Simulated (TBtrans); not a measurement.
# Eigenchannels: two W atoms in a Ga chain

The transmission of two W atoms in a Ga chain is taken apart here into eigenchannels, independent ways through the junction (PBEsol in SIESTA and TBtrans, DZP basis). They are numbered by size at each energy, so that one number can stand for different waves at different energies. The atoms stand where they were built, without relaxation. Spin–orbit coupling is left out. Both spins are treated alike.

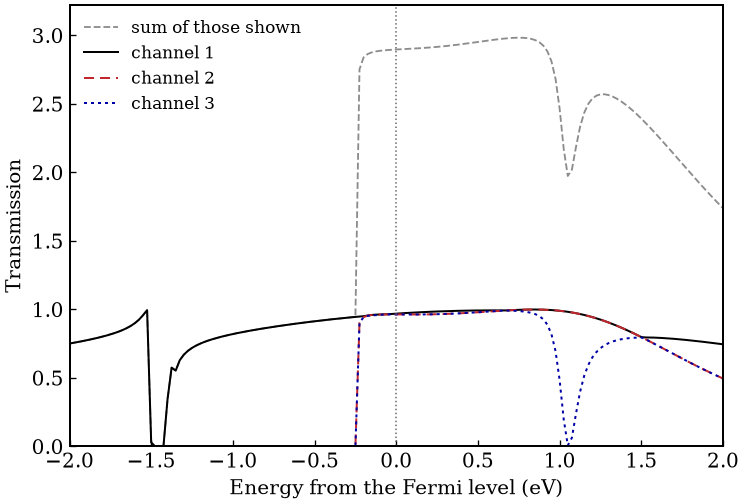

At the Fermi level channel 1, channel 2 and channel 3 pass 0.97, 0.96 and 0.96 of an electron wave for each spin. In this window channel 2 passes more than a tenth only from −0.23 eV on. The leads are straight, evenly spaced chains, which a free chain of such atoms needn't be.

Unless a measurement is named, the values are calculated.

Cost of the run (TBtrans, transmission, PBEsol, Ga5W, 12 atoms, k-mesh 1×1×2, basis DZP, transverse mesh 1×1): 1.6 s of wall time on 4 MPI ranks of Arm Neoverse V1, shared host. The earlier runs whose files it reads are not counted.
